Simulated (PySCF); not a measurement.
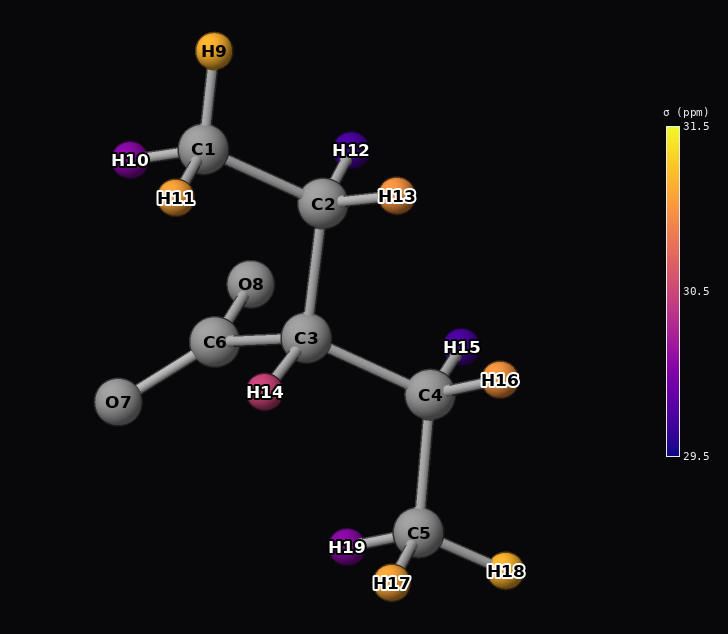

Atoms are coloured by their isotropic NMR shieldings (H only, the others grey). Charge −1, singlet. The geometry was computed by an optimisation with GFN2-xTB. No frequency run is at hand to confirm it as a minimum. Level of theory: GIAO PBE0/pcSseg-1 NMR shielding, non-relativistic, gas phase (PySCF 2.14.0).

List the isotropic NMR shieldings of the H atoms.

```tsv
atom	σ (ppm)
H9	31.16
H10	30.07
H11	31.08
H12	29.75
H13	31.00
H14	30.49
H15	29.75
H16	31.01
H17	31.08
H18	31.17
H19	30.07
```

Run time: the PBE0/pcSseg-1 NMR shielding run behind this (19 atoms in its input) took 38 s on one thread of Intel Xeon Platinum 8488C, with a peak memory of 1 GiB. The host was shared with other jobs.
